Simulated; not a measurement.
**Simulated STM of Rh(110)-(1x2)-Pb surface alloy**

Aim: Tersoff-Hamann images and vacuum spectra of Rh(110)-(1x2)-Pb surface alloy.

Calculated with an electronic-structure code; plane-wave DFT, PBE, built-in PAW, in the first sound run; inputs show where later runs differ.

### Step 1. Starting point

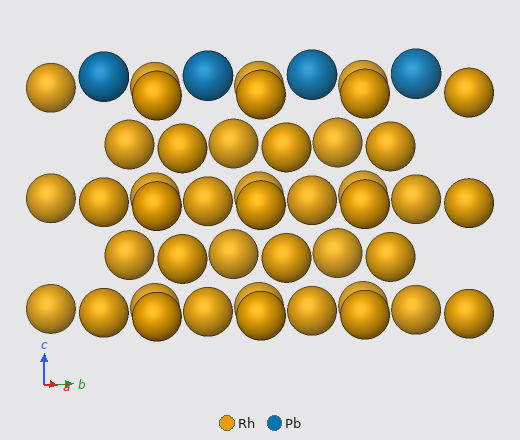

The starting structure, seen from the side, with the c axis up (rhodium orange, lead blue). 1×3×1 cells are drawn. Some periodic images of atoms are drawn too.

The cell holds 10 atoms: 9 Rh and 1 Pb. Its edges and angles: a = 7.600 Å, b = 2.687 Å, c = 22.738 Å, α = 90.0°, β = 90.0°, γ = 90.0°. Vacuum lies along c.

### Step 2. Relaxation

The structure is relaxed first, because levels and dipoles at a surface follow the positions of the outer atoms.

Contents of input.yaml:

```yaml
crystal:
  lattice:
    - [7.6, 0.0, 0.0]
    - [0.0, 2.6870057685, 0.0]
    - [0.0, 0.0, 22.738011537]
  atoms:
    - { symbol: Rh, position: [0.0, 0.0, 0.3738233656] }
    - { symbol: Rh, position: [0.5, 0.0, 0.3738233656] }
    - { symbol: Rh, position: [0.25, 0.5, 0.4329095738] }
    - { symbol: Rh, position: [0.75, 0.5, 0.4329095738] }
    - { symbol: Rh, position: [0.0, 0.0, 0.4919957821] }
    - { symbol: Rh, position: [0.5, 0.0, 0.4919957821] }
    - { symbol: Rh, position: [0.25, 0.5, 0.5510819903] }
    - { symbol: Rh, position: [0.75, 0.5, 0.5510819903] }
    - { symbol: Rh, position: [0.0, 0.0, 0.6101681985] }
    - { symbol: Pb, position: [0.5, 0.0, 0.6261766344] }
kpoints:
  mp_grid: { grid: [4, 10, 1] }
hamiltonian:
  xc: pbe
scf:
  occupations: { method: fermi_dirac, width: 0.1 }
  convergence: { dr2_threshold: 1.0e-08 }
efield:
  axis: 3
  dipole_correction: true
  ramp_position: 0.97
  ramp_width: 0.06
relax:
  f_tol: 0.015
  max_steps: 90
  constraints: [{ sites: [0, 1, 2, 3] }]
output:
  write_potential: true
  write_density: true
  volumetric_format: npy
```

Launch:

```sh
$ dft run input.yaml --threads 4 --pin off --max-ram 6144MiB --backend cpu --events-out ev --progress --plain --runs-dir out
```

Numbers of over 12 decimals in the logs are rounded to 6 here.

Log:

```text
Engine: dft, x86_64-unknown-linux-gnu
Pseudopotentials: kind: paw
Pseudopotential: Rh, paw, valence charge 17, recommended cutoff 420 eV (normal), Rh.paw
Pseudopotential: Pb, paw, valence charge 14, recommended cutoff 420 eV (normal), Pb.paw
Functional definition: PBE
  parameter kappa = 0.804
  parameter beta = 0.066725
  exchange = pbe_x(kappa = kappa, mu = beta*pi^2/3)
  correlation = pbe_c(beta = beta)
Crystal: 10 atoms, lattice volume = 464.338 Å³
Basis set: ecut = 420 eV, 9119 PW (Γ), exchange–correlation on 108×36×320 points (8 copies of the dense FFT grid, shifted against one another)
Bands: 101, of which v1, the nominal top of the filled ones, is band 84 counted from 1 (83 counted from 0)
Symmetry: 4 space group operations
Space group: Pmm2 (ITA 25), of the structure as read, at distance tolerance 7.7e-5 Å
k-points: 18 of 40
Non-local potential: Rh, projectors of the file, l = 0: 3, l = 1: 2, l = 2: 2, l = 3: 1
Non-local potential: Pb, projectors of the file, l = 0: 2, l = 1: 2, l = 2: 2, l = 3: 2
PAW form: soft (Blöchl's): semilocal exchange-correlation on the pseudo side does not see the compensation charge
PAW one-centre angular grid: Rh, 590 points (default); XC on 64 Gauss nodes
PAW one-centre angular grid: Pb, 590 points (default); XC on 64 Gauss nodes
Initial density: superposition of atomic densities (neutral atoms: chi_scale 0, normalization atom), corrected by the library's trained network
Initial wavefunctions: pseudopotential atomic-orbital guess
Functional: x = pbe(κ = 0.804, μ = 0.219515), c = pbe(β = 0.066725)
SCF iter   1: F=—  HF=-69527.154525 eV  |F-HF|=—  |Δ(HF+E_count)|=         —  Δρ=1.35e-2  dr2=7.26e0  ethr=1.77e-3  p=0.087 e·Å  D=3.40e-2 V/Å  ΔV_dip=-0.77 eV  dr2_dipole=2.28e0  V_vac-E_F(+/−)=3.75/4.52 eV  ⟨swp⟩=8.7  Hψ=8680  notcnv=0  defer=24
efield: sawtooth ramp at fractional position 0.9700 (set: `efield.ramp_position`, or a place that a band, a saddle search or an elastic batch's reference lends), width 0.0600; the density the first Hamiltonian is built on has a dipole p = 0.087 e·Å; the dipole correction subtracts the counter field D = 3.40e-2 V/Å, which shifts the + side's vacuum level by -0.77 eV against the − side's; the planar-averaged density in the ramp window peaks in size at 1.9e-5 e/Å³
preconditioner: auto → LDOS  [metal: Δε(μ)=0.015 eV  Ē_g=6.853 eV  σ=0.100 eV  W_gap=0.04  n_scr=68 (ndim 8)  ℏωp=16.8 eV  f_vac=0.614  D(μ)=17.23/eV (n_scr^D=130)  β→1.0]
SCF iter   2: F=—  HF=-69527.051056 eV  |F-HF|=—  |Δ(HF+E_count)|=   1.03e-1  Δρ=4.57e-3  dr2=8.14e-2  ethr=1.77e-3  p=0.049 e·Å  D=1.92e-2 V/Å  ΔV_dip=-0.44 eV  dr2_dipole=1.08e-2  V_vac-E_F(+/−)=4.17/4.61 eV  ⟨swp⟩=2.2  Hψ=2188  notcnv=0  defer=46
SCF iter   3: F=—  HF=-69527.056120 eV  |F-HF|=—  |Δ(HF+E_count)|=   5.06e-3  Δρ=2.44e-3  dr2=5.61e-2  ethr=4.87e-5  p=0.058 e·Å  D=2.27e-2 V/Å  ΔV_dip=-0.52 eV  dr2_dipole=1.12e-2  V_vac-E_F(+/−)=4.09/4.61 eV  ⟨swp⟩=2.2  Hψ=2952  notcnv=0  defer=48
SCF iter   4: F=—  HF=-69527.052689 eV  |F-HF|=—  |Δ(HF+E_count)|=   3.43e-3  Δρ=7.80e-4  dr2=8.34e-3  ethr=3.36e-5  p=0.058 e·Å  D=2.26e-2 V/Å  ΔV_dip=-0.51 eV  dr2_dipole=2.18e-3  V_vac-E_F(+/−)=4.11/4.62 eV  ⟨swp⟩=1.4  Hψ=1780  notcnv=0  defer=48
SCF iter   5: F=—  HF=-69527.052757 eV  |F-HF|=—  |Δ(HF+E_count)|=   6.81e-5  Δρ=1.89e-4  dr2=4.62e-4  ethr=4.99e-6  p=0.057 e·Å  D=2.23e-2 V/Å  ΔV_dip=-0.51 eV  dr2_dipole=2.85e-5  V_vac-E_F(+/−)=4.12/4.62 eV  ⟨swp⟩=1.4  Hψ=1898  notcnv=0  defer=48
SCF iter   6: F=—  HF=-69527.052770 eV  |F-HF|=—  |Δ(HF+E_count)|=   1.28e-5  Δρ=6.07e-5  dr2=2.48e-5  ethr=2.77e-7  p=0.057 e·Å  D=2.24e-2 V/Å  ΔV_dip=-0.51 eV  dr2_dipole=7.60e-8  V_vac-E_F(+/−)=4.12/4.63 eV  ⟨swp⟩=1.9  Hψ=2519  notcnv=0  defer=48
SCF iter   7: F=—  HF=-69527.052554 eV  |F-HF|=—  |Δ(HF+E_count)|=   2.16e-4  Δρ=1.93e-5  dr2=3.51e-6  ethr=1.49e-8  p=0.057 e·Å  D=2.24e-2 V/Å  ΔV_dip=-0.51 eV  dr2_dipole=2.52e-7  V_vac-E_F(+/−)=4.12/4.63 eV  ⟨swp⟩=2.1  Hψ=2742  notcnv=0  defer=48
SCF iter   8: F=—  HF=-69527.052987 eV  |F-HF|=—  |Δ(HF+E_count)|=   4.33e-4  Δρ=8.53e-6  dr2=5.56e-7  ethr=2.10e-9  p=0.057 e·Å  D=2.24e-2 V/Å  ΔV_dip=-0.51 eV  dr2_dipole=7.32e-9  V_vac-E_F(+/−)=4.12/4.63 eV  ⟨swp⟩=2.0  Hψ=2615  notcnv=0  defer=46
SCF iter   9: F=—  HF=-69527.052988 eV  |F-HF|=—  |Δ(HF+E_count)|=   4.98e-7  Δρ=3.27e-6  dr2=1.37e-7  ethr=3.33e-10  p=0.057 e·Å  D=2.24e-2 V/Å  ΔV_dip=-0.51 eV  dr2_dipole=6.48e-10  V_vac-E_F(+/−)=4.12/4.63 eV  ⟨swp⟩=2.4  Hψ=2827  notcnv=0  defer=46
SCF iter  10: F=—  HF=-69527.052988 eV  |F-HF|=—  |Δ(HF+E_count)|=   1.65e-7  Δρ=1.32e-6  dr2=1.89e-8  ethr=8.18e-11  p=0.057 e·Å  D=2.24e-2 V/Å  ΔV_dip=-0.51 eV  dr2_dipole=4.42e-10  V_vac-E_F(+/−)=4.12/4.63 eV  ⟨swp⟩=2.1  Hψ=2510  notcnv=0  defer=46
SCF iter  11: F=-69527.052988 eV  HF=-69527.052988 eV  |F-HF|=2.90e-8  |Δ(HF+E_count)|=   1.08e-7  Δρ=5.34e-7  dr2=2.26e-9  ethr=5.99e-12  p=0.057 e·Å  D=2.24e-2 V/Å  ΔV_dip=-0.51 eV  dr2_dipole=2.09e-10  V_vac-E_F(+/−)=4.12/4.63 eV  ⟨swp⟩=9.4  Hψ=12346  notcnv=0
SCF 1 converged in 11 iterations: F = -69527.052988 eV  dr2 = 2.26e-9
  greatest PAW one-centre occupation: 1.000 electrons in one spin orbital (limit 2), on the Rh atom at site 4 (counted from 0), in its partial waves of l = 0
relax step   1: F+E_penalty+E_count = -69527.05298824 eV  Δ(F+E_penalty+E_count) = +0.000e0 eV  max|allowed force component| = 7.158e-1 eV/Å  Δτ_max = 0.0000 Å  (11 SCF iters, accepted)
Initial density: handed on by an earlier stage of this run
Initial wavefunctions: those handed on with the density
iter 1 solved again at ethr=6.70e-4 eV; its pass at ethr=3.10e-3 eV (dr2=1.12e0 eV) is discarded
SCF iter   1: F=—  HF=-69527.168376 eV  |F-HF|=—  |Δ(HF+E_count)|=         —  Δρ=9.16e-3  dr2=1.11e0  ethr=6.70e-4  p=0.057 e·Å  D=2.24e-2 V/Å  ΔV_dip=-0.51 eV  dr2_dipole=2.25e-1  V_vac-E_F(+/−)=4.09/4.60 eV  ⟨swp⟩=1.3  Hψ=7720  notcnv=0  defer=35
efield: sawtooth ramp at fractional position 0.9700 (set: `efield.ramp_position`, or a place that a band, a saddle search or an elastic batch's reference lends), width 0.0600; the density the first Hamiltonian is built on has a dipole p = 0.057 e·Å; the dipole correction subtracts the counter field D = 2.24e-2 V/Å, which shifts the + side's vacuum level by -0.51 eV against the − side's; the planar-averaged density in the ramp window peaks in size at 7.2e-6 e/Å³
preconditioner: auto → LDOS  [metal: Δε(μ)=0.001 eV  Ē_g=6.853 eV  σ=0.100 eV  W_gap=0.00  n_scr=68 (ndim 8)  ℏωp=16.8 eV  f_vac=0.611  D(μ)=16.75/eV (n_scr^D=126)  β→1.0]
[...]
SCF iter   7: F=—  HF=-69527.159888 eV  |F-HF|=—  |Δ(HF+E_count)|=   4.35e-4  Δρ=8.94e-6  dr2=4.13e-7  ethr=3.37e-9  p=0.056 e·Å  D=2.18e-2 V/Å  ΔV_dip=-0.50 eV  dr2_dipole=1.57e-8  V_vac-E_F(+/−)=4.08/4.57 eV  ⟨swp⟩=2.1  Hψ=2554  notcnv=0  defer=49
SCF iter   8: F=—  HF=-69527.159889 eV  |F-HF|=—  |Δ(HF+E_count)|=   1.94e-6  Δρ=3.09e-6  dr2=5.29e-8  ethr=2.47e-10  p=0.056 e·Å  D=2.18e-2 V/Å  ΔV_dip=-0.50 eV  dr2_dipole=1.53e-9  V_vac-E_F(+/−)=4.08/4.57 eV  ⟨swp⟩=2.1  Hψ=2572  notcnv=0  defer=49
SCF iter   9: F=-69527.159890 eV  HF=-69527.159890 eV  |F-HF|=5.03e-8  |Δ(HF+E_count)|=   4.69e-7  Δρ=9.92e-7  dr2=6.66e-9  ethr=5.99e-12  p=0.056 e·Å  D=2.18e-2 V/Å  ΔV_dip=-0.50 eV  dr2_dipole=1.89e-10  V_vac-E_F(+/−)=4.08/4.57 eV  ⟨swp⟩=9.9  Hψ=13025  notcnv=0
SCF 3 converged in 9 iterations: F = -69527.159890 eV  dr2 = 6.66e-9
relax step   3: F+E_penalty+E_count = -69527.15988998 eV  Δ(F+E_penalty+E_count) = -2.058e-2 eV  max|allowed force component| = 7.716e-2 eV/Å  Δτ_max = 0.0610 Å  (9 SCF iters, accepted)
SCF iter   1: F=—  HF=-69527.160591 eV  |F-HF|=—  |Δ(HF+E_count)|=         —  Δρ=6.70e-4  dr2=1.68e-3  ethr=2.66e-5  p=0.056 e·Å  D=2.18e-2 V/Å  ΔV_dip=-0.50 eV  dr2_dipole=1.57e-4  V_vac-E_F(+/−)=4.08/4.57 eV  ⟨swp⟩=2.1  Hψ=3229  notcnv=0  defer=48
efield: sawtooth ramp at fractional position 0.9700 (set: `efield.ramp_position`, or a place that a band, a saddle search or an elastic batch's reference lends), width 0.0600; the density the first Hamiltonian is built on has a dipole p = 0.056 e·Å; the dipole correction subtracts the counter field D = 2.18e-2 V/Å, which shifts the + side's vacuum level by -0.50 eV against the − side's; the planar-averaged density in the ramp window peaks in size at 6.9e-6 e/Å³
preconditioner: auto → LDOS  [metal: Δε(μ)=0.017 eV  Ē_g=6.871 eV  σ=0.100 eV  W_gap=0.04  n_scr=68 (ndim 8)  ℏωp=16.8 eV  f_vac=0.613  D(μ)=16.67/eV (n_scr^D=126)  β→1.0]
SCF iter   2: F=—  HF=-69527.160429 eV  |F-HF|=—  |Δ(HF+E_count)|=   1.62e-4  Δρ=2.87e-4  dr2=3.13e-4  ethr=1.01e-6  p=0.055 e·Å  D=2.12e-2 V/Å  ΔV_dip=-0.48 eV  dr2_dipole=9.77e-7  V_vac-E_F(+/−)=4.08/4.57 eV  ⟨swp⟩=2.0  Hψ=2898  notcnv=0  defer=48
SCF iter   3: F=—  HF=-69527.160434 eV  |F-HF|=—  |Δ(HF+E_count)|=   4.99e-6  Δρ=1.38e-4  dr2=1.08e-4  ethr=1.87e-7  p=0.055 e·Å  D=2.14e-2 V/Å  ΔV_dip=-0.49 eV  dr2_dipole=3.99e-7  V_vac-E_F(+/−)=4.08/4.57 eV  ⟨swp⟩=2.0  Hψ=2823  notcnv=0  defer=48
SCF iter   4: F=—  HF=-69527.160432 eV  |F-HF|=—  |Δ(HF+E_count)|=   2.48e-6  Δρ=5.60e-5  dr2=1.52e-5  ethr=6.45e-8  p=0.055 e·Å  D=2.14e-2 V/Å  ΔV_dip=-0.49 eV  dr2_dipole=1.80e-7  V_vac-E_F(+/−)=4.08/4.57 eV  ⟨swp⟩=2.0  Hψ=2482  notcnv=0  defer=48
SCF iter   5: F=—  HF=-69527.160185 eV  |F-HF|=—  |Δ(HF+E_count)|=   2.47e-4  Δρ=2.12e-5  dr2=3.89e-6  ethr=9.12e-9  p=0.055 e·Å  D=2.13e-2 V/Å  ΔV_dip=-0.49 eV  dr2_dipole=1.47e-9  V_vac-E_F(+/−)=4.08/4.57 eV  ⟨swp⟩=2.0  Hψ=2618  notcnv=0  defer=48
SCF iter   6: F=—  HF=-69527.160629 eV  |F-HF|=—  |Δ(HF+E_count)|=   4.44e-4  Δρ=7.64e-6  dr2=4.06e-7  ethr=2.33e-9  p=0.055 e·Å  D=2.13e-2 V/Å  ΔV_dip=-0.48 eV  dr2_dipole=8.57e-9  V_vac-E_F(+/−)=4.08/4.57 eV  ⟨swp⟩=2.0  Hψ=2578  notcnv=0  defer=48
SCF iter   7: F=—  HF=-69527.160630 eV  |F-HF|=—  |Δ(HF+E_count)|=   6.08e-7  Δρ=2.15e-6  dr2=3.65e-8  ethr=2.43e-10  p=0.055 e·Å  D=2.13e-2 V/Å  ΔV_dip=-0.48 eV  dr2_dipole=1.59e-9  V_vac-E_F(+/−)=4.08/4.57 eV  ⟨swp⟩=2.0  Hψ=2595  notcnv=0  defer=48
SCF iter   8: F=-69527.160630 eV  HF=-69527.160630 eV  |F-HF|=3.05e-8  |Δ(HF+E_count)|=   7.75e-8  Δρ=7.89e-7  dr2=7.51e-9  ethr=5.99e-12  p=0.055 e·Å  D=2.13e-2 V/Å  ΔV_dip=-0.48 eV  dr2_dipole=6.15e-10  V_vac-E_F(+/−)=4.08/4.57 eV  ⟨swp⟩=9.7  Hψ=12751  notcnv=0
SCF 4 converged in 8 iterations: F = -69527.160630 eV  dr2 = 7.51e-9
relax step   4: F+E_penalty+E_count = -69527.16062994 eV  Δ(F+E_penalty+E_count) = -7.400e-4 eV  max|allowed force component| = 1.333e-2 eV/Å  Δτ_max = 0.0071 Å  (8 SCF iters, accepted)
NSCF: frozen V_eff on 18 k-points
the band table was solved once a step of the walk had ended and its energy, with any forces and stress, was formed, with the checks that follow a solve (9646 applications of the Hamiltonian). They found nothing against the state; the energy, forces and stress were not computed again (output.eigenvalues in the input reference)
WARN: The output density's exchange-correlation potential varies sharply where the density is thin. Do not read a vacuum level from v_tot or v_xc, or from such a field of the output density. On a cell that repeats whose density bears no net charge and no dipole along the vacuum's axis use v_es (v_loc + v_h of the components); under efield.dipole_correction with no amplitude use v_es + v_field, which holds any externa [...]
SCF converged after 8 iterations
Free energy (F): -69527.160630 eV
Harris-Foulkes:  -69527.160630 eV  (|F-HF|=3.05e-8)
Internal energy: -69526.610431 eV  (E = F + TS)
E sigma→0 (E₀):  -69526.885531 eV
Entropy (-TS):   -0.550199 eV (-55.020 meV/atom)
Fermi energy:    3.729863 eV
Dipole field:    D = 0.021335 V/Å  (p = 0.054749 e·Å, saw-weighted, corrected)
Work function:   Φ+ = 4.0822 eV   Φ− = 4.5673 eV
Levels:          The Fermi level and band energies are counted from a zero that moves with the ramp; work functions are not
--- Per-component energies (eV) ---
  E_band       = -3696.133502
  E_kinetic    = 5445.835194
  E_local      = -245380.685834  (includes V_loc(G=0)·N_el)
  E_nonlocal   = 3553.979283
  E_hartree    = 119049.272455
  E_xc         = -2209.958093
  E_vxc        = -2628.623447  (∫ρ·V_xc dr)
  E_paw        = -42694.855640  (= ΣΔE_a)
  E_vpaw       = -2785.888004  (= ΣTr[D̂ρ^β])
  E_aug_tail   = 0.007817  (compensation charges beyond the density's cutoff)
  E_efield     = 0.000584  (sawtooth field / dipole correction)
  E_vefield    = 0.694899  (∫n·V_field dr)
  E_ewald      = 92709.793803
  E_smearing   = -0.550199  (= −TS)
  E_closure    = 0.000000  (closes the sum)
  Σ components = -69527.160630   (vs F -69527.160630, Δ=0.00e0)
--- Forces (eV/Å), atoms counted from 1 ---
  atom   1  Rh    -0.00000000     0.00000000     0.61448753
  atom   2  Rh    -0.00000000     0.00000000     0.70066820
  atom   3  Rh    -0.06472433     0.00000000    -0.65297306
  atom   4  Rh     0.06472433    -0.00000000    -0.65297306
  atom   5  Rh     0.00000000    -0.00000000    -0.00254392
  atom   6  Rh    -0.00000000    -0.00000000    -0.01332569
  atom   7  Rh    -0.00254396     0.00000000     0.00309621
  atom   8  Rh     0.00254396    -0.00000000     0.00309621
  atom   9  Rh    -0.00000000    -0.00000000    -0.00191932
  atom  10  Pb    -0.00000000    -0.00000000     0.00236205
  max |Σ_I F_I| component: 2.49e-5 eV/Å
--- Band table (eV; the first three rows and the last of 18) ---
  k-point 0: bands = [... 80 lower, 3.1141, 3.5768, 3.5891, 3.6013, 3.7727, 3.8748, 3.9142, 4.0413, ... 13 higher]
  k-point 1: bands = [... 80 lower, 3.1517, 3.2253, 3.4340, 3.4414, 3.6267, 3.6628, 3.7821, 3.8336, ... 13 higher]
  k-point 2: bands = [... 80 lower, 3.1702, 3.1747, 3.2352, 3.3946, 3.6285, 3.6841, 3.7917, 3.8625, ... 13 higher]
  k-point 17: bands = [... 80 lower, 3.8485, 3.9705, 4.1561, 4.2767, 4.4337, 4.5009, 4.5248, 4.6211, ... 13 higher]
--- Relaxed structure (4 steps of the walk, 4 accepted, 0 SCFs on fresh bases) ---
  F+E_penalty+E_count = -69527.16062994 eV   max|allowed force component| = 1.333e-2 eV/Å
  atoms:
    - { symbol: Rh, position: [0.0, 0.0, 0.3738233656] }
    - { symbol: Rh, position: [0.5, 0.0, 0.3738233656] }
    - { symbol: Rh, position: [0.25, 0.500000, 0.4329095738] }
    - { symbol: Rh, position: [0.75, 0.500000, 0.4329095738] }
    - { symbol: Rh, position: [0, 0, 0.489512] }
    - { symbol: Rh, position: [0.5, 0, 0.490798] }
    - { symbol: Rh, position: [0.251305, 0.500000, 0.553713] }
    - { symbol: Rh, position: [0.748695, 0.500000, 0.553713] }
    - { symbol: Rh, position: [0, 0, 0.606017] }
    - { symbol: Pb, position: [0.5, 0, 0.631948] }
```

Wall time 56 s (4 threads of Intel Xeon Platinum 8488C (Sapphire Rapids), shared host); peak memory 1.6 GiB; 3.6 min of CPU time.

The steps of the relaxation:

```csv
step,energy less that of the first step (eV),largest force component (eV/Å)
1,0.0000,0.7158
2,-0.0863,0.3298
3,-0.1069,0.0772
4,-0.1076,0.0133
```

Forces are held to the 4 operations that the run works with; a distortion that breaks them can't arise in this run.

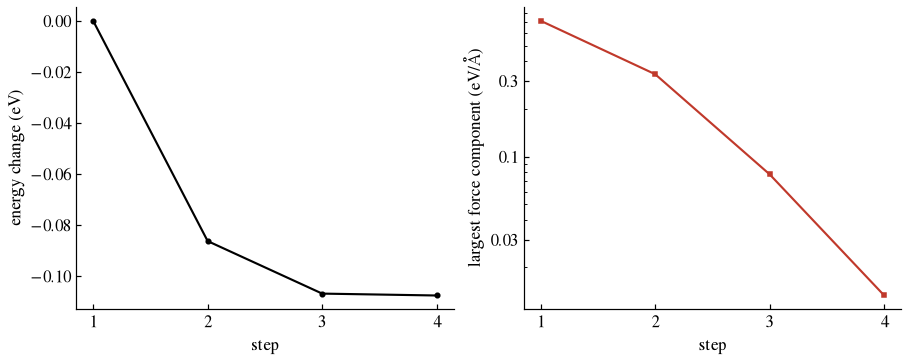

Energy and largest force along the relaxation.

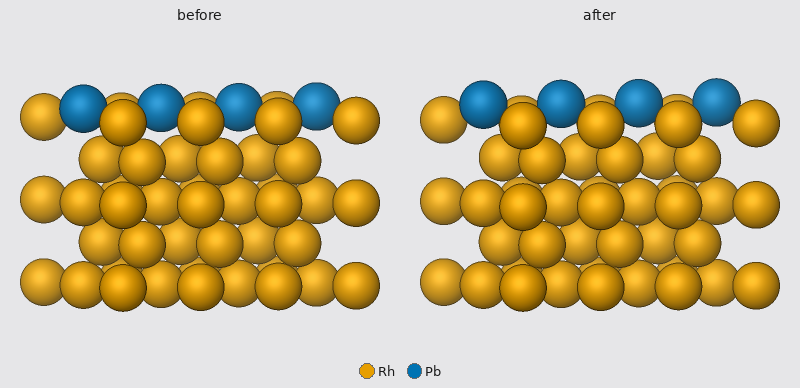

The structure before and after the relaxation, drawn at the same scale.

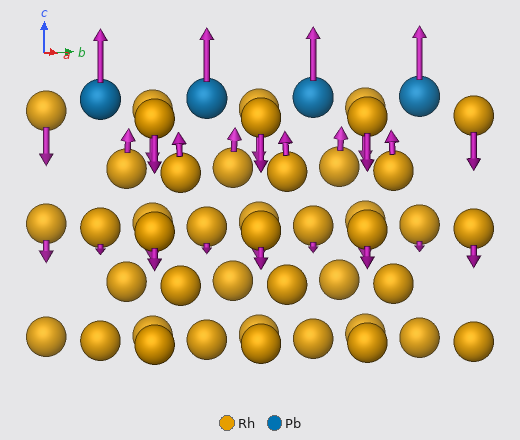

Displacements in the relaxation, exaggerated; the longest in the cell stands for 0.13 Å. 1×3×1 cells are drawn. Some periodic images of atoms are drawn too.

The atoms that moved most (Å):

| atom | dx | dy | dz | length |
| --- | --- | --- | --- | --- |
| Pb10 | 0.000 | 0.000 | 0.131 | 0.131 |
| Rh9 | 0.000 | 0.000 | -0.094 | 0.094 |
| Rh7 | 0.010 | 0.000 | 0.060 | 0.061 |
| Rh8 | -0.010 | 0.000 | 0.060 | 0.061 |
| Rh5 | 0.000 | 0.000 | -0.056 | 0.056 |
| Rh6 | 0.000 | 0.000 | -0.027 | 0.027 |

Final coordinates:

```cif
data_structure
_symmetry_space_group_name_H-M 'P 1'
_symmetry_Int_Tables_number 1
_cell_length_a 7.6000
_cell_length_b 2.6870
_cell_length_c 22.7380
_cell_angle_alpha 90.000
_cell_angle_beta 90.000
_cell_angle_gamma 90.000
_cell_volume 464.34
loop_
_atom_site_label
_atom_site_type_symbol
_atom_site_fract_x
_atom_site_fract_y
_atom_site_fract_z
_atom_site_occupancy
Rh1 Rh 0.00000 0.00000 0.37382 1
Rh2 Rh 0.50000 0.00000 0.37382 1
Rh3 Rh 0.25000 0.50000 0.43291 1
Rh4 Rh 0.75000 0.50000 0.43291 1
Rh5 Rh 0.00000 0.00000 0.48951 1
Rh6 Rh 0.50000 0.00000 0.49080 1
Rh7 Rh 0.25130 0.50000 0.55371 1
Rh8 Rh 0.74870 0.50000 0.55371 1
Rh9 Rh 0.00000 0.00000 0.60602 1
Pb10 Pb 0.50000 0.00000 0.63195 1
```

This step gave:

```yaml
energy_at_zero_smearing: -69526.8855 eV
work_function_upper_face: 4.082 eV
work_function_lower_face: 4.567 eV
dipole_along_the_normal: 0.05475 e·Å
step_between_the_vacuum_levels: -0.4851 eV
```

The relaxation took 4 steps and lowered the energy by 0.11 eV; the largest force on the free atoms ends at 0.013 eV/Å.

The work function of the upper face is 4.08 eV.

(Part 1 of 3 ends here.)

[Logs are printed without paths, hosts, clocks, repeated set-up lines and the standing remarks that a program may print on its own settings, such as how far it seeks lower states.]

[Hosts, paths, dates, database ids (printed as entryN), source tags and the programs' standing remarks are cut or masked in the printed files.]
